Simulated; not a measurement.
**Molecular dynamics, with input and output: SiH$_{2}$BrCl$_{3}$ (part 1 of 5)**

SiH$_{2}$BrCl$_{3}$, computed with RKS LDA/def2-SVP.

It belongs to a series of runs on one base structure; here: dynamics from the highest image of the converged band. Figures and captions count atoms from 1; the log counts them from 0 in places.

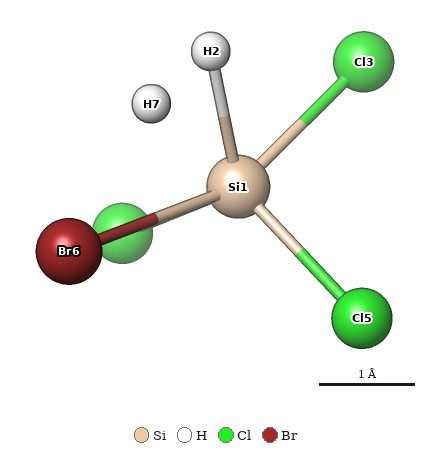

Fig. 1: The structure as given in the input (ball-and-stick view, seen at a tilt; atoms are numbered from 1 in the order of the input). Bond lengths as drawn: Br–Si 2.55 Å, Cl–Si 2.04 to 2.09 Å and H–Si 1.70 Å.

Input file:
```yaml
crystal:
  periodic: [false, false, false]
  atoms:
    - { symbol: Si, position_ang: [-0.330566, 0.0, -0.033375] }
    - { symbol: H, position_ang: [0.124502, 0.0, 1.601382] }
    - { symbol: Cl, position_ang: [1.747735, 0.0, -0.204705] }
    - { symbol: Cl, position_ang: [-0.78808, 1.761446, -0.951585] }
    - { symbol: Cl, position_ang: [-0.78808, -1.761446, -0.951585] }
    - { symbol: Br, position_ang: [-2.554718, 0.0, 1.215119] }
    - { symbol: H, position_ang: [-0.822495, 0.0, 1.749449] }
basis:
  gaussian: { orbitals: def2-SVP }
hamiltonian:
  xc: lda
md:
  timestep: 0.5
  n_steps: 200
  ensemble: nve
  temperature: 300.0
  initial_velocities: maxwell_boltzmann
  seed: 11657
```

Machine: 4 threads of Arm Neoverse V2, 24 GiB of memory available, shared host.

Launched with:
```bash
dft run input.yaml --threads 4 --pin off --max-ram 5120MiB --backend cpu --events-out ev --progress --plain --runs-dir out
```

Output:
```
Engine: dft, aarch64-unknown-linux-gnu
Functional definition: SPW92
  exchange = slater_x
  correlation = pw_c
1242 factors; their error is unknown
mean field evaluation 1: about -115253.4211 eV, gradient 1.8e1 eV
mean field evaluation 2: about -115252.9428 eV, gradient 2.1e1 eV
mean field evaluation 4: about -115254.1504 eV, gradient 1.1e0 eV
mean field evaluation 8: about -115254.1525 eV, gradient 1.8e-2 eV
mean field evaluation 16: about -115254.0354 eV, gradient 2.7e-5 eV
mean field -115254.03536138 eV, -4235.5076775396 hartree, gradient 2.7e-5 eV, S^2 0.000000; 0 other end points of the search recorded, 0 dependent functions left out
the calculation of the forces begins
reference -115254.03538955 eV, -4235.5076785749 hartree; 51, 51 occupied and 63, 63 virtual orbitals, 1242 factors
md step     0: t =     0.00 fs  T =   300.0 K  F+E_penalty+E_count = -115254.03536138 eV  E_kin = 0.193890 eV  conserved = -115253.84147138 eV  (28 SCF iters)
these checks for a lower state are left out or cut short: starts, cluster_reference, orbital_swaps, neighbouring_geometries, increment
1242 factors; their error is unknown
mean field -115254.03503497 eV, -4235.5076655443 hartree, gradient 1.3e-5 eV, S^2 0.000000; 0 other end points of the search recorded, 0 dependent functions left out
the calculation of the forces begins
reference -115254.03506312 eV, -4235.5076665788 hartree; 51, 51 occupied and 63, 63 virtual orbitals, 1242 factors
md step     1: t =     0.50 fs  T =   299.5 K  F+E_penalty+E_count = -115254.03503497 eV  E_kin = 0.193557 eV  conserved = -115253.84147771 eV  (28 SCF iters)
[... from here on the SCF iterations and repeated set-up lines of each step are left out, up to the last step ...]
md step     2: t =     1.00 fs  T =   297.4 K  F+E_penalty+E_count = -115254.03366154 eV  E_kin = 0.192181 eV  conserved = -115253.84148072 eV  (29 SCF iters)
md step     3: t =     1.50 fs  T =   293.6 K  F+E_penalty+E_count = -115254.03123845 eV  E_kin = 0.189759 eV  conserved = -115253.84147953 eV  (29 SCF iters)
md step     4: t =     2.00 fs  T =   288.3 K  F+E_penalty+E_count = -115254.02782508 eV  E_kin = 0.186349 eV  conserved = -115253.84147559 eV  (27 SCF iters)
md step     5: t =     2.50 fs  T =   281.7 K  F+E_penalty+E_count = -115254.02353130 eV  E_kin = 0.182063 eV  conserved = -115253.84146829 eV  (28 SCF iters)
md step     6: t =     3.00 fs  T =   273.9 K  F+E_penalty+E_count = -115254.01851162 eV  E_kin = 0.177053 eV  conserved = -115253.84145893 eV  (28 SCF iters)
md step     7: t =     3.50 fs  T =   265.4 K  F+E_penalty+E_count = -115254.01295146 eV  E_kin = 0.171503 eV  conserved = -115253.84144827 eV  (27 SCF iters)
md step     8: t =     4.00 fs  T =   256.3 K  F+E_penalty+E_count = -115254.00705455 eV  E_kin = 0.165618 eV  conserved = -115253.84143686 eV  (28 SCF iters)
md step     9: t =     4.50 fs  T =   246.9 K  F+E_penalty+E_count = -115254.00102938 eV  E_kin = 0.159604 eV  conserved = -115253.84142578 eV  (28 SCF iters)
md step    10: t =     5.00 fs  T =   237.7 K  F+E_penalty+E_count = -115253.99507318 eV  E_kin = 0.153657 eV  conserved = -115253.84141638 eV  (28 SCF iters)
md step    11: t =     5.50 fs  T =   228.9 K  F+E_penalty+E_count = -115253.98935467 eV  E_kin = 0.147945 eV  conserved = -115253.84140947 eV  (27 SCF iters)
md step    12: t =     6.00 fs  T =   220.6 K  F+E_penalty+E_count = -115253.98399948 eV  E_kin = 0.142594 eV  conserved = -115253.84140579 eV  (28 SCF iters)
md step    13: t =     6.50 fs  T =   213.0 K  F+E_penalty+E_count = -115253.97907941 eV  E_kin = 0.137674 eV  conserved = -115253.84140584 eV  (28 SCF iters)
md step    14: t =     7.00 fs  T =   206.1 K  F+E_penalty+E_count = -115253.97460845 eV  E_kin = 0.133200 eV  conserved = -115253.84140894 eV  (28 SCF iters)
md step    15: t =     7.50 fs  T =   199.8 K  F+E_penalty+E_count = -115253.97055114 eV  E_kin = 0.129136 eV  conserved = -115253.84141474 eV  (28 SCF iters)
md step    16: t =     8.00 fs  T =   194.1 K  F+E_penalty+E_count = -115253.96683726 eV  E_kin = 0.125416 eV  conserved = -115253.84142080 eV  (28 SCF iters)
md step    17: t =     8.50 fs  T =   188.7 K  F+E_penalty+E_count = -115253.96339014 eV  E_kin = 0.121965 eV  conserved = -115253.84142558 eV  (28 SCF iters)
md step    18: t =     9.00 fs  T =   183.7 K  F+E_penalty+E_count = -115253.96015417 eV  E_kin = 0.118727 eV  conserved = -115253.84142689 eV  (27 SCF iters)
md step    19: t =     9.50 fs  T =   179.0 K  F+E_penalty+E_count = -115253.95712344 eV  E_kin = 0.115699 eV  conserved = -115253.84142395 eV  (28 SCF iters)
md step    20: t =    10.00 fs  T =   174.8 K  F+E_penalty+E_count = -115253.95435879 eV  E_kin = 0.112942 eV  conserved = -115253.84141670 eV  (26 SCF iters)
md step    21: t =    10.50 fs  T =   171.1 K  F+E_penalty+E_count = -115253.95199059 eV  E_kin = 0.110585 eV  conserved = -115253.84140521 eV  (28 SCF iters)
md step    22: t =    11.00 fs  T =   168.4 K  F+E_penalty+E_count = -115253.95020714 eV  E_kin = 0.108815 eV  conserved = -115253.84139171 eV  (28 SCF iters)
md step    23: t =    11.50 fs  T =   166.9 K  F+E_penalty+E_count = -115253.94922342 eV  E_kin = 0.107844 eV  conserved = -115253.84137910 eV  (28 SCF iters)
md step    24: t =    12.00 fs  T =   166.9 K  F+E_penalty+E_count = -115253.94923883 eV  E_kin = 0.107869 eV  conserved = -115253.84137018 eV  (28 SCF iters)
md step    25: t =    12.50 fs  T =   168.7 K  F+E_penalty+E_count = -115253.95039182 eV  E_kin = 0.109024 eV  conserved = -115253.84136758 eV  (27 SCF iters)
md step    26: t =    13.00 fs  T =   172.3 K  F+E_penalty+E_count = -115253.95271961 eV  E_kin = 0.111347 eV  conserved = -115253.84137299 eV  (28 SCF iters)
md step    27: t =    13.50 fs  T =   177.5 K  F+E_penalty+E_count = -115253.95613327 eV  E_kin = 0.114747 eV  conserved = -115253.84138670 eV  (28 SCF iters)
md step    28: t =    14.00 fs  T =   184.1 K  F+E_penalty+E_count = -115253.96041412 eV  E_kin = 0.119007 eV  conserved = -115253.84140720 eV  (28 SCF iters)
md step    29: t =    14.50 fs  T =   191.6 K  F+E_penalty+E_count = -115253.96523460 eV  E_kin = 0.123803 eV  conserved = -115253.84143205 eV  (28 SCF iters)
md step    30: t =    15.00 fs  T =   199.2 K  F+E_penalty+E_count = -115253.97019772 eV  E_kin = 0.128740 eV  conserved = -115253.84145776 eV  (29 SCF iters)
md step    31: t =    15.50 fs  T =   206.4 K  F+E_penalty+E_count = -115253.97488976 eV  E_kin = 0.133409 eV  conserved = -115253.84148090 eV  (29 SCF iters)
md step    32: t =    16.00 fs  T =   212.7 K  F+E_penalty+E_count = -115253.97893471 eV  E_kin = 0.137436 eV  conserved = -115253.84149851 eV  (28 SCF iters)
md step    33: t =    16.50 fs  T =   217.4 K  F+E_penalty+E_count = -115253.98204217 eV  E_kin = 0.140533 eV  conserved = -115253.84150876 eV  (28 SCF iters)
md step    34: t =    17.00 fs  T =   220.5 K  F+E_penalty+E_count = -115253.98404032 eV  E_kin = 0.142530 eV  conserved = -115253.84151014 eV  (28 SCF iters)
md step    35: t =    17.50 fs  T =   221.9 K  F+E_penalty+E_count = -115253.98489485 eV  E_kin = 0.143392 eV  conserved = -115253.84150286 eV  (29 SCF iters)
md step    36: t =    18.00 fs  T =   221.6 K  F+E_penalty+E_count = -115253.98470916 eV  E_kin = 0.143221 eV  conserved = -115253.84148776 eV  (29 SCF iters)
md step    37: t =    18.50 fs  T =   220.1 K  F+E_penalty+E_count = -115253.98371190 eV  E_kin = 0.142246 eV  conserved = -115253.84146637 eV  (29 SCF iters)
md step    38: t =    19.00 fs  T =   217.8 K  F+E_penalty+E_count = -115253.98223379 eV  E_kin = 0.140793 eV  conserved = -115253.84144060 eV  (28 SCF iters)
md step    39: t =    19.50 fs  T =   215.5 K  F+E_penalty+E_count = -115253.98067775 eV  E_kin = 0.139265 eV  conserved = -115253.84141247 eV  (27 SCF iters)
md step    40: t =    20.00 fs  T =   213.7 K  F+E_penalty+E_count = -115253.97948658 eV  E_kin = 0.138102 eV  conserved = -115253.84138442 eV  (28 SCF iters)
md step    41: t =    20.50 fs  T =   213.1 K  F+E_penalty+E_count = -115253.97910885 eV  E_kin = 0.137751 eV  conserved = -115253.84135761 eV  (29 SCF iters)
md step    42: t =    21.00 fs  T =   214.5 K  F+E_penalty+E_count = -115253.97997085 eV  E_kin = 0.138637 eV  conserved = -115253.84133410 eV  (29 SCF iters)
md step    43: t =    21.50 fs  T =   218.4 K  F+E_penalty+E_count = -115253.98244785 eV  E_kin = 0.141133 eV  conserved = -115253.84131518 eV  (29 SCF iters)
md step    44: t =    22.00 fs  T =   225.2 K  F+E_penalty+E_count = -115253.98684107 eV  E_kin = 0.145539 eV  conserved = -115253.84130244 eV  (27 SCF iters)
md step    45: t =    22.50 fs  T =   235.3 K  F+E_penalty+E_count = -115253.99335483 eV  E_kin = 0.152058 eV  conserved = -115253.84129685 eV  (27 SCF iters)
md step    46: t =    23.00 fs  T =   248.8 K  F+E_penalty+E_count = -115254.00207718 eV  E_kin = 0.160777 eV  conserved = -115253.84130043 eV  (27 SCF iters)
md step    47: t =    23.50 fs  T =   265.6 K  F+E_penalty+E_count = -115254.01295704 eV  E_kin = 0.171643 eV  conserved = -115253.84131452 eV  (27 SCF iters)
md step    48: t =    24.00 fs  T =   285.4 K  F+E_penalty+E_count = -115254.02578408 eV  E_kin = 0.184443 eV  conserved = -115253.84134065 eV  (27 SCF iters)
md step    49: t =    24.50 fs  T =   307.6 K  F+E_penalty+E_count = -115254.04016892 eV  E_kin = 0.198789 eV  conserved = -115253.84138016 eV  (28 SCF iters)
md step    50: t =    25.00 fs  T =   331.3 K  F+E_penalty+E_count = -115254.05552982 eV  E_kin = 0.214096 eV  conserved = -115253.84143333 eV  (27 SCF iters)
md step    51: t =    25.50 fs  T =   355.2 K  F+E_penalty+E_count = -115254.07109576 eV  E_kin = 0.229597 eV  conserved = -115253.84149871 eV  (27 SCF iters)
md step    52: t =    26.00 fs  T =   378.1 K  F+E_penalty+E_count = -115254.08593927 eV  E_kin = 0.244368 eV  conserved = -115253.84157155 eV  (28 SCF iters)
md step    53: t =    26.50 fs  T =   398.3 K  F+E_penalty+E_count = -115254.09905772 eV  E_kin = 0.257415 eV  conserved = -115253.84164271 eV  (27 SCF iters)
md step    54: t =    27.00 fs  T =   414.4 K  F+E_penalty+E_count = -115254.10951879 eV  E_kin = 0.267820 eV  conserved = -115253.84169835 eV  (27 SCF iters)
md step    55: t =    27.50 fs  T =   425.4 K  F+E_penalty+E_count = -115254.11667265 eV  E_kin = 0.274951 eV  conserved = -115253.84172170 eV  (28 SCF iters)
md step    56: t =    28.00 fs  T =   431.2 K  F+E_penalty+E_count = -115254.12040156 eV  E_kin = 0.278705 eV  conserved = -115253.84169652 eV  (27 SCF iters)
md step    57: t =    28.50 fs  T =   432.8 K  F+E_penalty+E_count = -115254.12133921 eV  E_kin = 0.279723 eV  conserved = -115253.84161641 eV  (28 SCF iters)
md step    58: t =    29.00 fs  T =   432.4 K  F+E_penalty+E_count = -115254.12094302 eV  E_kin = 0.279452 eV  conserved = -115253.84149141 eV  (27 SCF iters)
md step    59: t =    29.50 fs  T =   433.2 K  F+E_penalty+E_count = -115254.12131339 eV  E_kin = 0.279962 eV  conserved = -115253.84135107 eV  (26 SCF iters)
md step    60: t =    30.00 fs  T =   438.6 K  F+E_penalty+E_count = -115254.12472371 eV  E_kin = 0.283486 eV  conserved = -115253.84123802 eV  (27 SCF iters)
md step    61: t =    30.50 fs  T =   451.5 K  F+E_penalty+E_count = -115254.13296763 eV  E_kin = 0.291775 eV  conserved = -115253.84119278 eV  (27 SCF iters)
md step    62: t =    31.00 fs  T =   472.7 K  F+E_penalty+E_count = -115254.14676204 eV  E_kin = 0.305529 eV  conserved = -115253.84123301 eV  (27 SCF iters)
md step    63: t =    31.50 fs  T =   501.5 K  F+E_penalty+E_count = -115254.16548304 eV  E_kin = 0.324137 eV  conserved = -115253.84134584 eV  (28 SCF iters)
md step    64: t =    32.00 fs  T =   535.2 K  F+E_penalty+E_count = -115254.18736479 eV  E_kin = 0.345871 eV  conserved = -115253.84149351 eV  (29 SCF iters)
md step    65: t =    32.50 fs  T =   570.1 K  F+E_penalty+E_count = -115254.21007405 eV  E_kin = 0.368443 eV  conserved = -115253.84163093 eV  (29 SCF iters)
md step    66: t =    33.00 fs  T =   602.9 K  F+E_penalty+E_count = -115254.23140153 eV  E_kin = 0.389678 eV  conserved = -115253.84172384 eV  (28 SCF iters)
md step    67: t =    33.50 fs  T =   631.4 K  F+E_penalty+E_count = -115254.24980041 eV  E_kin = 0.408042 eV  conserved = -115253.84175806 eV  (28 SCF iters)
md step    68: t =    34.00 fs  T =   654.3 K  F+E_penalty+E_count = -115254.26462609 eV  E_kin = 0.422887 eV  conserved = -115253.84173868 eV  (28 SCF iters)
md step    69: t =    34.50 fs  T =   672.1 K  F+E_penalty+E_count = -115254.27608461 eV  E_kin = 0.434403 eV  conserved = -115253.84168124 eV  (28 SCF iters)
md step    70: t =    35.00 fs  T =   686.1 K  F+E_penalty+E_count = -115254.28500126 eV  E_kin = 0.443396 eV  conserved = -115253.84160500 eV  (28 SCF iters)
md step    71: t =    35.50 fs  T =   697.8 K  F+E_penalty+E_count = -115254.29252985 eV  E_kin = 0.451004 eV  conserved = -115253.84152616 eV  (28 SCF iters)
md step    72: t =    36.00 fs  T =   709.3 K  F+E_penalty+E_count = -115254.29989631 eV  E_kin = 0.458440 eV  conserved = -115253.84145589 eV  (28 SCF iters)
md step    73: t =    36.50 fs  T =   722.3 K  F+E_penalty+E_count = -115254.30821475 eV  E_kin = 0.466814 eV  conserved = -115253.84140078 eV  (28 SCF iters)
md step    74: t =    37.00 fs  T =   738.1 K  F+E_penalty+E_count = -115254.31837469 eV  E_kin = 0.477011 eV  conserved = -115253.84136402 eV  (27 SCF iters)
md step    75: t =    37.50 fs  T =   757.6 K  F+E_penalty+E_count = -115254.33097995 eV  E_kin = 0.489632 eV  conserved = -115253.84134824 eV  (27 SCF iters)
md step    76: t =    38.00 fs  T =   781.3 K  F+E_penalty+E_count = -115254.34630939 eV  E_kin = 0.504956 eV  conserved = -115253.84135360 eV  (27 SCF iters)
md step    77: t =    38.50 fs  T =   809.1 K  F+E_penalty+E_count = -115254.36429420 eV  E_kin = 0.522912 eV  conserved = -115253.84138252 eV  (27 SCF iters)
md step    78: t =    39.00 fs  T =   840.3 K  F+E_penalty+E_count = -115254.38449383 eV  E_kin = 0.543058 eV  conserved = -115253.84143570 eV  (26 SCF iters)
md step    79: t =    39.50 fs  T =   873.6 K  F+E_penalty+E_count = -115254.40609560 eV  E_kin = 0.564585 eV  conserved = -115253.84151108 eV  (27 SCF iters)
md step    80: t =    40.00 fs  T =   907.3 K  F+E_penalty+E_count = -115254.42795989 eV  E_kin = 0.586358 eV  conserved = -115253.84160140 eV  (27 SCF iters)
md step    81: t =    40.50 fs  T =   939.3 K  F+E_penalty+E_count = -115254.44874736 eV  E_kin = 0.607055 eV  conserved = -115253.84169266 eV  (27 SCF iters)
md step    82: t =    41.00 fs  T =   967.6 K  F+E_penalty+E_count = -115254.46715395 eV  E_kin = 0.625392 eV  conserved = -115253.84176230 eV  (28 SCF iters)
md step    83: t =    41.50 fs  T =   991.0 K  F+E_penalty+E_count = -115254.48225651 eV  E_kin = 0.640472 eV  conserved = -115253.84178416 eV  (27 SCF iters)
md step    84: t =    42.00 fs  T =  1009.1 K  F+E_penalty+E_count = -115254.49390158 eV  E_kin = 0.652164 eV  conserved = -115253.84173749 eV  (27 SCF iters)
md step    85: t =    42.50 fs  T =  1023.3 K  F+E_penalty+E_count = -115254.50299612 eV  E_kin = 0.661376 eV  conserved = -115253.84162024 eV  (27 SCF iters)
md step    86: t =    43.00 fs  T =  1036.7 K  F+E_penalty+E_count = -115254.51150413 eV  E_kin = 0.670045 eV  conserved = -115253.84145937 eV  (27 SCF iters)
md step    87: t =    43.50 fs  T =  1053.2 K  F+E_penalty+E_count = -115254.52200009 eV  E_kin = 0.680689 eV  conserved = -115253.84131064 eV  (27 SCF iters)
md step    88: t =    44.00 fs  T =  1076.2 K  F+E_penalty+E_count = -115254.53680976 eV  E_kin = 0.695571 eV  conserved = -115253.84123888 eV  (27 SCF iters)
md step    89: t =    44.50 fs  T =  1107.5 K  F+E_penalty+E_count = -115254.55703758 eV  E_kin = 0.715752 eV  conserved = -115253.84128543 eV  (27 SCF iters)
md step    90: t =    45.00 fs  T =  1145.8 K  F+E_penalty+E_count = -115254.58195171 eV  E_kin = 0.740506 eV  conserved = -115253.84144558 eV  (27 SCF iters)
md step    91: t =    45.50 fs  T =  1187.4 K  F+E_penalty+E_count = -115254.60907874 eV  E_kin = 0.767413 eV  conserved = -115253.84166560 eV  (27 SCF iters)
md step    92: t =    46.00 fs  T =  1227.2 K  F+E_penalty+E_count = -115254.63501659 eV  E_kin = 0.793147 eV  conserved = -115253.84186934 eV  (27 SCF iters)
md step    93: t =    46.50 fs  T =  1260.4 K  F+E_penalty+E_count = -115254.65658711 eV  E_kin = 0.814595 eV  conserved = -115253.84199256 eV  (27 SCF iters)
md step    94: t =    47.00 fs  T =  1284.0 K  F+E_penalty+E_count = -115254.67182352 eV  E_kin = 0.829817 eV  conserved = -115253.84200614 eV  (27 SCF iters)
md step    95: t =    47.50 fs  T =  1297.4 K  F+E_penalty+E_count = -115254.68044196 eV  E_kin = 0.838523 eV  conserved = -115253.84191849 eV  (27 SCF iters)
md step    96: t =    48.00 fs  T =  1302.8 K  F+E_penalty+E_count = -115254.68373595 eV  E_kin = 0.841971 eV  conserved = -115253.84176496 eV  (27 SCF iters)
md step    97: t =    48.50 fs  T =  1303.5 K  F+E_penalty+E_count = -115254.68405282 eV  E_kin = 0.842462 eV  conserved = -115253.84159052 eV  (27 SCF iters)
md step    98: t =    49.00 fs  T =  1303.8 K  F+E_penalty+E_count = -115254.68410512 eV  E_kin = 0.842670 eV  conserved = -115253.84143526 eV  (25 SCF iters)
md step    99: t =    49.50 fs  T =  1307.5 K  F+E_penalty+E_count = -115254.68634039 eV  E_kin = 0.845014 eV  conserved = -115253.84132629 eV  (27 SCF iters)
md step   100: t =    50.00 fs  T =  1317.1 K  F+E_penalty+E_count = -115254.69250521 eV  E_kin = 0.851230 eV  conserved = -115253.84127477 eV  (27 SCF iters)
md step   101: t =    50.50 fs  T =  1334.0 K  F+E_penalty+E_count = -115254.70344807 eV  E_kin = 0.862169 eV  conserved = -115253.84127921 eV  (27 SCF iters)
md step   102: t =    51.00 fs  T =  1358.2 K  F+E_penalty+E_count = -115254.71912474 eV  E_kin = 0.877795 eV  conserved = -115253.84132971 eV  (27 SCF iters)
md step   103: t =    51.50 fs  T =  1388.4 K  F+E_penalty+E_count = -115254.73873625 eV  E_kin = 0.897322 eV  conserved = -115253.84141400 eV  (27 SCF iters)
md step   104: t =    52.00 fs  T =  1422.6 K  F+E_penalty+E_count = -115254.76092103 eV  E_kin = 0.919401 eV  conserved = -115253.84152025 eV  (27 SCF iters)
md step   105: t =    52.50 fs  T =  1458.0 K  F+E_penalty+E_count = -115254.78395372 eV  E_kin = 0.942318 eV  conserved = -115253.84163602 eV  (27 SCF iters)
md step   106: t =    53.00 fs  T =  1491.9 K  F+E_penalty+E_count = -115254.80594721 eV  E_kin = 0.964199 eV  conserved = -115253.84174868 eV  (27 SCF iters)
md step   107: t =    53.50 fs  T =  1521.3 K  F+E_penalty+E_count = -115254.82507428 eV  E_kin = 0.983233 eV  conserved = -115253.84184138 eV  (27 SCF iters)
md step   108: t =    54.00 fs  T =  1544.1 K  F+E_penalty+E_count = -115254.83984686 eV  E_kin = 0.997953 eV  conserved = -115253.84189350 eV  (27 SCF iters)
md step   109: t =    54.50 fs  T =  1559.0 K  F+E_penalty+E_count = -115254.84945058 eV  E_kin = 1.007569 eV  conserved = -115253.84188119 eV  (27 SCF iters)
md step   110: t =    55.00 fs  T =  1566.3 K  F+E_penalty+E_count = -115254.85408796 eV  E_kin = 1.012298 eV  conserved = -115253.84179026 eV  (27 SCF iters)
md step   111: t =    55.50 fs  T =  1568.2 K  F+E_penalty+E_count = -115254.85518362 eV  E_kin = 1.013558 eV  conserved = -115253.84162549 eV  (27 SCF iters)
md step   112: t =    56.00 fs  T =  1568.7 K  F+E_penalty+E_count = -115254.85528647 eV  E_kin = 1.013867 eV  conserved = -115253.84141982 eV  (27 SCF iters)
md step   113: t =    56.50 fs  T =  1572.5 K  F+E_penalty+E_count = -115254.85754232 eV  E_kin = 1.016310 eV  conserved = -115253.84123255 eV  (27 SCF iters)
md step   114: t =    57.00 fs  T =  1583.9 K  F+E_penalty+E_count = -115254.86478773 eV  E_kin = 1.023658 eV  conserved = -115253.84112957 eV  (27 SCF iters)
md step   115: t =    57.50 fs  T =  1605.1 K  F+E_penalty+E_count = -115254.87856092 eV  E_kin = 1.037407 eV  conserved = -115253.84115441 eV  (27 SCF iters)
```

Time and hardware: the LDA/def2-SVP dynamics run behind this (7 atoms in its input) needed 2.4 min (wall time) on 4 threads of Arm Neoverse V2. The machine was shared with other jobs. The program was a development build.
